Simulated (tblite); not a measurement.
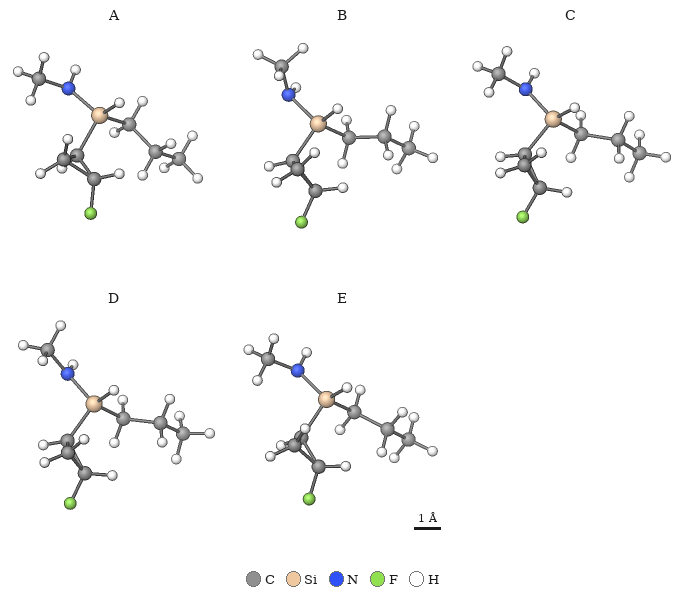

5 geometries from one relaxation of C₇H₁₆FNSi, in shuffled order. A ball-and-stick model, seen at a tilt.

Computed with GFN2-xTB geometry optimisation, gas phase (tblite). 

Q: Order the frames from highest to lowest energy.

A: B, D, C, E, A. They are steps 0, 55, 116, 182, 243, at +0.742 eV, +0.106 eV, +0.049 eV, +0.032 eV relative to the last. The atom that moves furthest after the best rigid fit is an H atom (1.48 Å). By element the largest moves are H 1.48 Å, F 0.94 Å, C 0.76 Å, Si 0.50 Å, N 0.43 Å. Near-neighbour distances that change, for instance: N–Si 1.767 → 1.720 Å, C–C 1.531 → 1.487 Å, C–C 1.485 → 1.525 Å, C–H 1.122 → 1.091 Å. Among the angles between lasting bonds that change: Si–N–C 112.6° → 123.6°, F–C–H 120.3° → 109.6°, C–C–H 112.8° → 121.2°. Among other motions, torsion angles change about C–Si by about 50°, N–Si by about 40°, C–Si by about 35°. The energy falls by 0.742 eV in 243 geometry steps. The run took 4.5 s on 1 thread of Arm Neoverse N1, on a shared host.
